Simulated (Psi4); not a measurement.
# C2H3BF (SMILES C=[C]BF): UB3LYP/6-31G(d) (spherical functions)

Aim: the vertical ionisation energy of C2H3BF at UB3LYP/6-31G* (spherical functions), from 2 runs. The job is set up through a Python script.

The calculation is run with Psi4 1.11.

## Step 1: The structure to begin with

C2H3BF: 7 atoms, total charge 0, spin state doublet. As SMILES, `C=[C]BF`. The coordinates come from a GFN2-xTB relaxation.

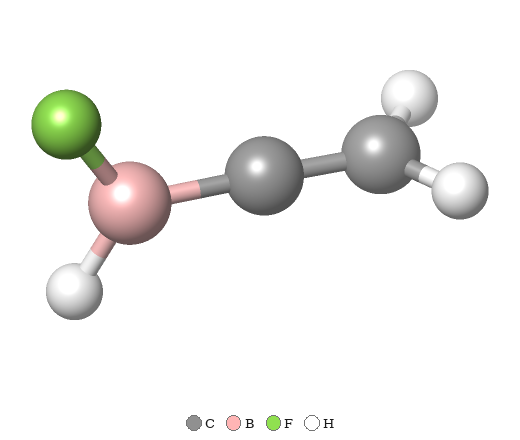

The structure, seen from a chosen angle (carbon grey, boron pink, fluorine green, hydrogen white).

## Step 2: Energy and gradient at UB3LYP/6-31G(d) (spherical functions)

Contents of c2h3bf.py:

```python
import psi4

psi4.set_memory('1600 MB')
psi4.set_num_threads(1)
psi4.set_output_file('run.log', False)

mol = psi4.geometry("""
0 2
C     -0.739240     1.166810     0.113650
C     -0.055700     0.085330     0.002100
B      0.727900    -1.161970    -0.160850
F      1.279660    -1.738220     0.911270
H     -0.299040     2.156100     0.042360
H     -1.809590     1.177770     0.290350
H      0.896010    -1.685820    -1.198900
symmetry c1
""")

psi4.set_options({
    'basis': '6-31G*',
    'reference': 'uks',
    'puream': True,
    'e_convergence': 1e-09,
    'd_convergence': 1e-08,
    'scf_type': 'pk',
    'dft_radial_points': 99,
    'dft_spherical_points': 590,
    'maxiter': 200,
})

energy_value, wavefunction = psi4.gradient("b3lyp", return_wfn=True)
print('gradient / Eh bohr^-1')
print(energy_value.np.round(6))
print(f'energy = {wavefunction.energy():.10f} Eh')
```

Run with:

```
$ python c2h3bf.py
```

run.log:

```text
[...]
  Running in c1 symmetry.
[...]
  Nuclear repulsion =   88.617305522116666
[...]
  Multiplicity = 2
[...]
  Nalpha       = 15
  Nbeta        = 14
[...]
    Number of basis functions: 62
[...]
   @UKS iter   1:  -202.51574889710542   -5.23205e-01   8.62501e-03 DIIS/ADIIS
[...]
   @UKS iter  13:  -202.67239264151021   -3.21165e-12   5.84085e-09 DIIS
[...]
   @S^2 Observed:                7.559395492E-01
[...]
    Orbital Energies [Eh]
    ---------------------
    Alpha Occupied:
       1A    -24.687332     2A    -10.210361     3A    -10.200504
       4A     -6.791872     5A     -1.193855     6A     -0.787888
       7A     -0.611459     8A     -0.527182     9A     -0.473268
      10A     -0.466734    11A     -0.456201    12A     -0.440119
      13A     -0.344288    14A     -0.296680    15A     -0.242368
    Alpha Virtual:
      16A     -0.005237    17A      0.024480    18A      0.117659
      19A      0.183211    20A      0.195325    21A      0.225465
      22A      0.280295    23A      0.310971    24A      0.396341
      25A      0.409449    26A      0.434906    27A      0.551751
[...]
  @UKS Final Energy:  -202.67239264151021
   => Energetics <=
    Nuclear Repulsion Energy =             88.6173055221166663
    One-Electron Energy =                -452.0587320341597319
    Two-Electron Energy =                 182.2102073584457287
    DFT Exchange-Correlation Energy =     -21.4411734879128986
    Empirical Dispersion Energy =           0.0000000000000000
    VV10 Nonlocal Energy =                  0.0000000000000000
    Total Energy =                       -202.6723926415102142
[...]
 Multipole Moments:
 ------------------------------------------------------------------------------------
     Multipole            Electronic (a.u.)      Nuclear  (a.u.)        Total (a.u.)
 ------------------------------------------------------------------------------------
 L = 1.  Multiply by 2.5417464519 to convert [e a0] to [Debye]
 Dipole X            :          2.9543346           -3.3842497           -0.4299150
 Dipole Y            :         -4.1351718            4.7604221            0.6252503
 Dipole Z            :          1.6297964           -1.7760239           -0.1462275
 Magnitude           :                                                    0.7727531
[...]
  -Total Gradient:
     Atom            X                  Y                   Z
    ------   -----------------  -----------------  -----------------
       1        0.009919872360    -0.016013300988    -0.001291739052
       2       -0.004242783575     0.006992240557     0.001374157179
       3       -0.005060312111     0.006405521588    -0.005713230749
       4       -0.002143187977     0.002320110619    -0.003779228138
       5       -0.004318735401    -0.005158118985     0.000668996454
       6        0.006551306252     0.001882290882    -0.001124270086
       7       -0.000716342554     0.003581642797     0.009841708558
[...]
```

Standard output:

```text
gradient / Eh bohr^-1
[[ 0.00992  -0.016013 -0.001292]
 [-0.004243  0.006992  0.001374]
 [-0.00506   0.006406 -0.005713]
 [-0.002143  0.00232  -0.003779]
 [-0.004319 -0.005158  0.000669]
 [ 0.006551  0.001882 -0.001124]
 [-0.000716  0.003582  0.009842]]
energy = -202.6723926415 Eh
```

It took 21 s on 1 thread of Intel Xeon Platinum 8375C at 2.90GHz (Ice Lake), shared host; peak memory 0.85 GiB.

## Step 3: The singlet cation at the same level

Contents of job.py:

```python
import psi4

psi4.set_memory(1600000000)
psi4.set_num_threads(1)
psi4.core.set_output_file('psi4.out', False)

mol = psi4.geometry("""
1 1
C     -0.739240     1.166810     0.113650
C     -0.055700     0.085330     0.002100
B      0.727900    -1.161970    -0.160850
F      1.279660    -1.738220     0.911270
H     -0.299040     2.156100     0.042360
H     -1.809590     1.177770     0.290350
H      0.896010    -1.685820    -1.198900
units angstrom
symmetry c1
no_reorient
no_com
""")

options = {'basis': '6-31G*', 'puream': True, 'e_convergence': 1e-09, 'd_convergence': 1e-08, 'scf_type': 'pk', 'dft_radial_points': 99, 'dft_spherical_points': 590}
psi4.set_options(options)

e_tot, wfn = psi4.gradient('b3lyp', return_wfn=True)
psi4.oeprop(wfn, 'DIPOLE', 'WIBERG_LOWDIN_INDICES', 'MAYER_INDICES', title='B3LYP')
print('gradient / Eh bohr^-1')
print(e_tot.np.round(6))
print(f'energy = {wfn.energy():.10f} Eh')
for k, v in sorted(psi4.core.scalar_variables().items()):
    print(f'{k:45s} {v:18.10f}')
```

Run with:

```
$ python job.py
```

psi4.out:

```text
[...]
  Running in c1 symmetry.
[...]
  Nuclear repulsion =   88.617305522116666
[...]
  Multiplicity = 1
[...]
  Nalpha       = 14
  Nbeta        = 14
[...]
    Number of basis functions: 62
[...]
   @RKS iter   1:  -202.25039217322939   -2.57848e-01   6.68630e-03 ADIIS/DIIS
[...]
   @RKS iter  11:  -202.32946479182928   -1.79057e-12   3.94613e-09 DIIS
[...]
    Orbital Energies [Eh]
    ---------------------
    Doubly Occupied:
       1A    -24.934874     2A    -10.560220     3A    -10.490379
       4A     -7.060849     5A     -1.430850     6A     -1.082049
       7A     -0.892775     8A     -0.785220     9A     -0.736697
      10A     -0.735371    11A     -0.693399    12A     -0.669404
      13A     -0.595153    14A     -0.567573
[...]
  @RKS Final Energy:  -202.32946479182928
   => Energetics <=
    Nuclear Repulsion Energy =             88.6173055221166663
    One-Electron Energy =                -444.2210727048213244
    Two-Electron Energy =                 174.4178858754104624
    DFT Exchange-Correlation Energy =     -21.1435834845351032
    Empirical Dispersion Energy =           0.0000000000000000
    VV10 Nonlocal Energy =                  0.0000000000000000
    Total Energy =                       -202.3294647918292810
[...]
  -Total Gradient:
     Atom            X                  Y                   Z
    ------   -----------------  -----------------  -----------------
       1       -0.018926040049     0.029930111577     0.003672442150
       2        0.052482988333    -0.085051474465    -0.016466162805
       3       -0.057099569061     0.085135351713    -0.011147970874
       4        0.015945974509    -0.020079593223     0.017775948870
       5       -0.007654293639    -0.010625727122     0.001305434242
       6        0.012870152696     0.002592268021    -0.002012875946
       7        0.002370461791    -0.001890430722     0.006849135055
[...]
 Multipole Moments:
 ------------------------------------------------------------------------------------
     Multipole            Electronic (a.u.)      Nuclear  (a.u.)        Total (a.u.)
 ------------------------------------------------------------------------------------
 L = 1.  Multiply by 2.5417464519 to convert [e a0] to [Debye]
 Dipole X            :        -17.9218059           17.3366876           -0.5851183
 Dipole Y            :         24.1138310          -23.2302899            0.8835412
 Dipole Z            :        -13.7248835           13.6541972           -0.0706862
 Magnitude           :                                                    1.0620758
[...]
```

On the terminal:

```text
gradient / Eh bohr^-1
[[-0.018926  0.02993   0.003672]
 [ 0.052483 -0.085051 -0.016466]
 [-0.0571    0.085135 -0.011148]
 [ 0.015946 -0.02008   0.017776]
 [-0.007654 -0.010626  0.001305]
 [ 0.01287   0.002592 -0.002013]
 [ 0.00237  -0.00189   0.006849]]
energy = -202.3294647918 Eh
CURRENT ENERGY                                   -202.3294647918
CURRENT REFERENCE ENERGY                         -202.3294647918
DD SOLVATION ENERGY                                 0.0000000000
DFT FUNCTIONAL TOTAL ENERGY                      -202.3294647918
DFT TOTAL ENERGY                                 -202.3294647918
DFT VV10 ENERGY                                     0.0000000000
DFT XC ENERGY                                     -21.1435834845
GRID ELECTRONS ALPHA                               13.9999998616
GRID ELECTRONS BETA                                13.9999998616
GRID ELECTRONS TOTAL                               27.9999997232
NUCLEAR REPULSION ENERGY                           88.6173055221
ONE-ELECTRON ENERGY                              -444.2210727048
PCM POLARIZATION ENERGY                             0.0000000000
PE ENERGY                                           0.0000000000
SCF ITERATION ENERGY                             -202.3294647918
SCF ITERATIONS                                     11.0000000000
SCF TOTAL ENERGY                                 -202.3294647918
TWO-ELECTRON ENERGY                               174.4178858754
XC GRID RADIAL POINTS                              99.0000000000
XC GRID SPHERICAL POINTS                          590.0000000000
XC GRID TOTAL POINTS                           388268.0000000000
```

Run time: 12 s. Hardware: 1 thread of Intel Xeon Platinum 8375C at 2.90GHz (Ice Lake), shared host; peak memory 0.85 GiB.

## Step 4: Results

At UB3LYP/6-31G* (spherical functions):

| quantity | value |
| --- | --- |
| doublet C2H3BF: total energy | -202.67239 Eh |
| doublet C2H3BF: dipole moment | 1.96 D |
| doublet C2H3BF: HOMO energy (highest over α and β) | -6.60 eV |
| doublet C2H3BF: LUMO energy (lowest over α and β) | -3.29 eV |
| doublet C2H3BF: ⟨S²⟩ | 0.756 |
| doublet C2H3BF: largest force on an atom | 0.971 eV/Å |
| singlet cation: total energy | -202.32946 Eh |
| singlet cation: HOMO energy | -15.44 eV |
| singlet cation: LUMO energy | -12.00 eV |
| singlet cation: HOMO–LUMO gap | 3.44 eV |
| singlet cation: largest force on an atom | 5.302 eV/Å |
| vertical ionisation energy (to the singlet cation) | 9.332 eV |

The vertical ionisation energy comes to 9.33 eV (900 kJ/mol). The largest force (doublet C2H3BF) is 0.97 eV/Å: the shape isn't a stationary point for this species at this level. Only the singlet of the ionised species was computed; a triplet could lie lower.
